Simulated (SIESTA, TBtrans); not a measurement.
# 21 atomic layers of ZnSe(001), Se-terminated, between Ag(100) leads (relaxed at zero bias, lead layers held): electron transport, part 3 of 3

A study of how the conductance of 21 atomic layers of ZnSe(001), Se-terminated, between Ag(100) leads (relaxed at zero bias, lead layers held) changes with the level of theory. The current runs along the third cell vector; the first and last atoms are layers of the leads.

SIESTA 5.4.2 and TBtrans 5.4.2; PBE, numerical atomic orbitals (DZP), PseudoDojo norm-conserving files converted to PSML; other levels are named step by step (the session's first sound run).

So far, conductance (G₀): step 5 (transmission at zero bias, case PBE, DZP, periodic) 4.7e-4. Also open channels of the lead: step 5 1.83.

**6. Self-consistent junction, 0 V, case basis SZP**

This step: PBE, numerical atomic orbitals (SZP), PseudoDojo norm-conserving files converted to PSML; periodic run of the junction (SIESTA 5.4.2).

Changed here: basis SZP. A smaller basis is cheaper as a rule and a larger one more complete; the conductance shows what that is worth. The electrode was run again at this level first.

The input, DEV.fdf:

```
SystemLabel DEV
NumberOfAtoms 47
NumberOfSpecies 3
%block ChemicalSpeciesLabel
  1 47 Ag
  2 34 Se
  3 30 Zn
%endblock ChemicalSpeciesLabel
LatticeConstant 1.0 Ang
%block LatticeVectors
  4.150000 0.000000 0.000000
  0.000000 4.150000 0.000000
  0.000000 0.000000 56.567674
%endblock LatticeVectors
AtomicCoordinatesFormat Ang
%block AtomicCoordinatesAndAtomicSpecies
  0.000000 0.000000 1.037500 1
  2.075000 2.075000 1.037500 1
  2.075000 0.000000 3.112500 1
  0.000000 2.075000 3.112500 1
  0.000000 0.000000 5.187500 1
  2.075000 2.075000 5.187500 1
  2.075000 0.000000 7.262500 1
  0.000000 2.075000 7.262500 1
  0.000000 -0.000000 9.310821 1
  2.075000 2.075000 9.313706 1
  2.075000 -0.000000 11.290867 1
  -0.000000 2.075000 11.426875 1
  0.000000 0.000000 13.254720 2
  2.075000 0.000000 14.657506 3
  2.075000 2.075000 16.017267 2
  0.000000 2.075000 17.408554 3
  -0.000000 -0.000000 18.806987 2
  2.075000 -0.000000 20.213543 3
  2.075000 2.075000 21.617080 2
  -0.000000 2.075000 23.025498 3
  0.000000 -0.000000 24.430637 2
  2.075000 -0.000000 25.840362 3
  2.075000 2.075000 27.248518 2
  -0.000000 2.075000 28.655367 3
  0.000000 -0.000000 30.063210 2
  2.075000 0.000000 31.467346 3
  2.075000 2.075000 32.872901 2
  0.000000 2.075000 34.275297 3
  -0.000000 0.000000 35.681232 2
  2.075000 0.000000 37.080439 3
  2.075000 2.075000 38.471442 2
  -0.000000 2.075000 39.831929 3
  -0.000000 -0.000000 41.236869 2
  2.075000 0.000000 43.063258 1
  0.000000 2.075000 43.201430 1
  0.000000 -0.000000 45.180995 1
  2.075000 2.075000 45.178465 1
  2.075000 0.000000 47.240052 1
  -0.000000 2.075000 47.242526 1
  0.000000 0.000000 49.305174 1
  2.075000 2.075000 49.305174 1
  2.075000 0.000000 51.380174 1
  0.000000 2.075000 51.380174 1
  0.000000 0.000000 53.455174 1
  2.075000 2.075000 53.455174 1
  2.075000 0.000000 55.530174 1
  0.000000 2.075000 55.530174 1
%endblock AtomicCoordinatesAndAtomicSpecies
XC.Functional GGA
XC.Authors PBE
PAO.BasisSize SZP
PAO.EnergyShift 0.01 Ry
PAO.SplitNorm 0.15
Mesh.Cutoff 300 Ry
ElectronicTemperature 300 K
Spin non-polarized
MaxSCFIterations 200
SCF.MustConverge true
SCF.DM.Tolerance 0.0001
SCF.H.Tolerance 0.001 eV
SCF.Mixer.Method Pulay
SCF.Mixer.Weight 0.05
SCF.Mixer.History 10
WriteMullikenPop 1
%block kgrid.MonkhorstPack
  6 0 0 0.0
  0 6 0 0.0
  0 0 2 0.0
%endblock kgrid.MonkhorstPack
%block TS.Elecs
  Left
  Right
%endblock TS.Elecs
%block TS.Elec.Left
  HS ELEC.TSHS
  DM-init bulk
  chemical-potential Left
  semi-inf-direction -A3
  electrode-position 1
  bulk true
  Eta 0.0001 eV
  Out-of-core true
  tbt.Out-of-core false
%endblock TS.Elec.Left
%block TS.Elec.Right
  HS ELEC.TSHS
  DM-init bulk
  chemical-potential Right
  semi-inf-direction +A3
  electrode-position end -1
  bulk true
  Eta 0.0001 eV
  Out-of-core true
  tbt.Out-of-core false
%endblock TS.Elec.Right
%block TS.ChemPots
  Left
  Right
%endblock TS.ChemPots
%block TS.ChemPot.Left
  mu V/2
  contour.eq
    begin
      C-Left
      T-Left
    end
%endblock TS.ChemPot.Left
%block TS.Contour.C-Left
  part circle
  from -150.0 eV + V/2 to -10 kT + V/2
  points 40
  method g-legendre
%endblock TS.Contour.C-Left
%block TS.Contour.T-Left
  part tail
  from prev to inf
  points 10
  method g-fermi
%endblock TS.Contour.T-Left
%block TS.ChemPot.Right
  mu -V/2
  contour.eq
    begin
      C-Right
      T-Right
    end
%endblock TS.ChemPot.Right
%block TS.Contour.C-Right
  part circle
  from -150.0 eV - V/2 to -10 kT - V/2
  points 40
  method g-legendre
%endblock TS.Contour.C-Right
%block TS.Contour.T-Right
  part tail
  from prev to inf
  points 10
  method g-fermi
%endblock TS.Contour.T-Right
TS.Elecs.Neglect.Principal true
TS.Contours.Eq.Pole 2.5 eV
%block TS.Contours.nEq
  neq
%endblock TS.Contours.nEq
%block TS.Contour.nEq.neq
  part line
  from -|V|/2 - 5 kT to |V|/2 + 5 kT
  delta 0.02 eV
  method mid-rule
%endblock TS.Contour.nEq.neq
Diag.ParallelOverK true
SaveElectrostaticPotential true
DM.UseSaveDM true
SolutionMethod diagon
TS.HS.Save true
```

Started as:

```sh
$ OMP_NUM_THREADS=1 mpirun -n 4 siesta DEV.fdf > szp.scf0.out
```

Log:

```text
[...]
initatomlists: Number of atoms, orbitals, and projectors:     47   622   846
siesta: k-grid: Number of k-points = 46
Attempting to read DM from file... Failed...
InitMesh: MESH = 48 x 48 x 600 = 1382400
[...]
iscf     Eharris(eV)        E_KS(eV)     FreeEng(eV)     dDmax    Ef(eV) dHmax(eV)
[...]
scf:   28  -202777.003992  -202777.003983  -202777.022005  0.000151 -2.139765  0.002821
   scf:   29  -202777.003992  -202777.003988  -202777.022010  0.000105 -2.139537  0.002441
   scf:   30  -202777.003989  -202777.003989  -202777.022010  0.000035 -2.139457  0.001784
   scf:   31  -202777.003989  -202777.003989  -202777.022011  0.000028 -2.139394  0.000654
[...]
SCF Convergence by DM+H criterion
max |DM_out - DM_in|         :     0.0000277073
max |H_out - H_in|      (eV) :     0.0006535772
SCF cycle converged after 31 iterations
siesta:         Total = -202777.003989
siesta:         Fermi =      -2.139394
Job completed
```

Elapsed: 7 min, on 4 MPI ranks of Arm Neoverse V1, shared host; peak memory 1.4 GiB.

Numbers from this step:

```
free energy  : -202777.0220 eV
Fermi energy : -2.139 eV
orbitals     : 622
lead step    : -0.01620 eV
```

Counted from each run's Fermi level, the end layer's on-site energies lie 0.016 eV from those of the bulk electrode, a small step on average.

**7. T(E) at 0 V, case basis SZP**

This step: PBE, numerical atomic orbitals (SZP), PseudoDojo norm-conserving files converted to PSML; Hamiltonian of the periodic cell between leads' self-energies (TBtrans 5.4.2).

The input, TBT.fdf:

```
TS.Voltage 0 eV
TBT.HS DEV.TSHS
%block TBT.k
  8 0 0 0.0
  0 8 0 0.0
  0 0 1 0.0
%endblock TBT.k
%block TBT.Contour.line
  from -1.02 eV to 1.02 eV
  delta 0.04 eV
  method mid-rule
%endblock TBT.Contour.line
TBT.T.Bulk true
TBT.DOS.Gf true
TBT.T.Eig 3
TBT.Elecs.Eta 0.0001 eV
%include DEV.fdf
```

Started as:

```sh
$ OMP_NUM_THREADS=1 mpirun -n 4 tbtrans TBT.fdf > szp.tbt0.out
```

Log:

```text
[set-up: chosen lines alone; mixer, timer, moment and ruler lines and repeats of a warning are left out throughout]
                           *  WELCOME TO TBtrans  *
reinit: Reading from file TBT.fdf
reinit: System Label: DEV
tbt: Number of transport k-points = 34
tbt: Electronic temperature (reference)             =  300.0000 K
tbt: No applied bias
tbt:           >> Electrodes <<
tbt: >> Left
tbt:   Chemical shift                               =    0.000000 eV
tbt:   Electronic temperature                       =  300.000000 K
[...]
tbt:   Electronic temperature                       =  300.000000 K
tbt:   Electrode self-energy imaginary Eta          =  0.1000E-03 eV
ts:              >> TBtrans contour <<
 Left principal cell is perfect!
 Right principal cell is perfect!
Region (31): [A]-device
  [ 9 -- 39 ]
  [ 1 -- 8 ]
  [ 9 -- 14 ]
  [ 40 -- 47 ]
  [ 33 -- 39 ]
Region (7): [TRI] device region
tbt: [memory] sum of electrode and sparse: 8.477 MB
tbt: Estimated file size of DEV.TBT.nc: 4.162 MB
[...]
Currents (ensure entire Fermi function window):
Left -> Right, V [V] / I [A]:  0.00000     V /  0.00000     A
Left -> Right, V [V] / P [W]:  0.00000     V /  0.00000     W
```

Elapsed: 61 s, on 4 MPI ranks; peak memory 0.2 GiB.

Numbers from this step:

* transmission at the Fermi level: 2.32e-7
* conductance: 2.36e-7 G₀
* conductance per area: 1.06e8 S/m²
* thermopower: 18.78 μV/K

One spin. Table of transmission by energy, zero at the Fermi level:

```tsv
energy (eV)	transmission
-1.000	0.00163
-0.880	1.0e-4
-0.760	2.4e-5
-0.640	7.3e-6
-0.520	2.8e-6
-0.400	1.3e-6
-0.280	6.5e-7
-0.160	3.8e-7
-0.040	2.6e-7
0.000	2.3e-7
0.040	2.1e-7
0.160	1.7e-7
0.280	1.6e-7
0.400	1.6e-7
0.520	1.7e-7
0.640	2.1e-7
0.760	2.7e-7
0.880	3.7e-7
1.000	5.7e-7
```

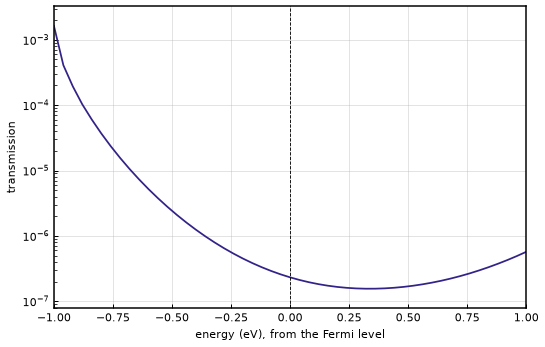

Transmission against energy.

The conductance is 2.4e-7 G0, 5.0e-4 times that of the case PBE, DZP, periodic. The largest eigenchannels at the Fermi level pass 1.7e-7 and 5.8e-8 (means over the transverse mesh). The thermopower is positive, since T(E) falls through the Fermi level. A single transverse k-point gives 44 % of T at the Fermi level, so the value hangs on the mesh. By hand: Mott's formula S = −(π²k²T/3e) d ln T/dE has the factor 7.33 µV/K × eV at 300 K; T(−0.05 eV) = 2.66e-7 and T(+0.05 eV) = 2.07e-7 give a slope of -2.48 per eV and S ≈ 18.2 µV/K, against 18.8 from the full integral. Per area that is a resistance of 9426 Ω µm².

**8. The ladder of levels**

This step: transmission of one junction over levels of basis, functional and code, with cost (SIESTA post-processed).

The levels are set side by side. They share one geometry, unless a row names other leads, so they differ by the settings that each row names.

Times from shared hosts. Ladder, by row:

```tsv
level	program	T at E_F, sum over listed spins	conductance (G0)	r.m.s. of T(E) from the first row	core-minutes, all zero-bias steps
PBE, DZP, periodic	TBtrans	4.49e-4	4.69e-4	0	74.78
basis SZP	TBtrans	2.32e-7	2.36e-7	0.006959	32.85
```

1e-10 stands for smaller values and for energies where a level's lead has no channel. Table of transmission by energy, zero at the Fermi level:

```tsv
energy (eV)	PBE, DZP, periodic	basis SZP
-1.000	0.00637	0.00163
-0.800	8.8e-4	3.7e-5
-0.600	3.5e-4	5.2e-6
-0.400	2.4e-4	1.3e-6
-0.200	2.6e-4	4.5e-7
0.000	4.5e-4	2.3e-7
0.200	0.00153	1.7e-7
0.400	0.0123	1.6e-7
0.440	0.0154	1.6e-7
0.600	0.00887	1.9e-7
0.800	0.00854	3.0e-7
1.000	0.0194	5.7e-7
```

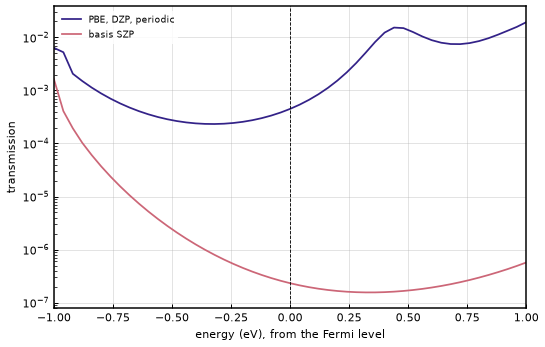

Transmission against energy.

**9. What came out**

```json
{"conductance, PBE, DZP, periodic": "4.7e-4 G₀", "conductance, basis SZP": "2.4e-7 G₀", "largest force component left on a free atom in the relaxation shown, at its settings": "0.0938 eV/Å"}
```

In words: The conductance is 4.7e-4 G0 by PBE, DZP, periodic and spans 2.4e-7 (basis SZP) to 4.7e-4 G0 (PBE, DZP, periodic) over the 2 levels of the ladder counted here; side tests aren't counted. So the choice decides the result. In the case PBE, DZP, periodic the junction passes 0.026 % of what the lead's channels allow, which is tunnelling. Among rungs that give a conductance the cost spans 33 to 75 core-minutes on shared hosts, where costs within about 30 % count as alike and the number of cycles enters too; no other level comes within 10 % of the conductance by PBE, DZP, periodic. The transverse mesh and the energy step were not refined, so the conductance is not shown to be converged. The barrier is strained to the lead's lattice, with one termination and registry; semilocal functionals give it too small a gap. Of the session's 8 records, 1 is not shown: repeated electrode runs and relaxations, cycles of the same form as earlier ones, some side tests of settings, or summaries that rest on unsound runs.

[Logs are printed without paths, hosts, clocks, repeated set-up lines and the standing remarks that a program may print on its own settings, such as how far it seeks lower states.]

[Hosts, paths, dates, database ids (printed as entryN), source tags and the programs' standing remarks are cut or masked in the printed files.]

[The hand estimate by Mott's formula is printed only where it lies within 25 % of the full integral.]
